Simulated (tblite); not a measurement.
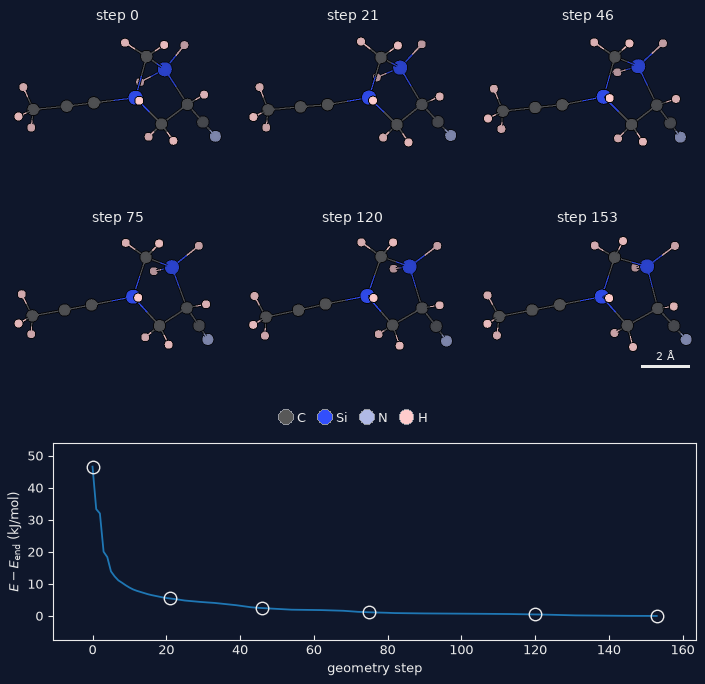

Frames of a relaxation of C₇H₁₁NSi₂, marked on the history of the run. The picture is a ball-and-stick view, seen at a tilt.

Theory: GFN2-xTB geometry optimisation, gas phase (tblite). 

Describe the path.

Over 153 geometry steps the energy falls by 46.6 kJ/mol. An H atom moves most after the best rigid fit: 1.34 Å. By element the largest moves are H 1.34 Å, Si 0.56 Å, C 0.40 Å, N 0.07 Å. Near-neighbour distances that change, for instance: C–Si 1.842 → 1.911 Å, C–Si 1.886 → 1.929 Å, C–C 1.506 → 1.537 Å, C–H 1.122 → 1.091 Å. Bond angles that change, for instance: Si–C–Si 96.3° → 107.3°, H–C–H 114.2° → 106.0°, Si–C–C 101.8° → 108.8°. Groups turn about C–Si by about 30°, C–Si by about 25°, C–Si by about 20°. The run took 1.5 s on 1 thread of Arm Neoverse V2 (shared host). From step 0 to 21: an H atom moves most (0.29 Å), energy −41.1 kJ/mol. From step 21 to 46: an H atom moves most (0.38 Å), energy −3.01 kJ/mol. From step 46 to 75: an H atom moves most (0.31 Å), energy −1.31 kJ/mol. From step 75 to 120: H atoms move most (0.24 Å), energy −0.66 kJ/mol. From step 120 to 153: H atoms move most (0.28 Å), energy −0.49 kJ/mol.
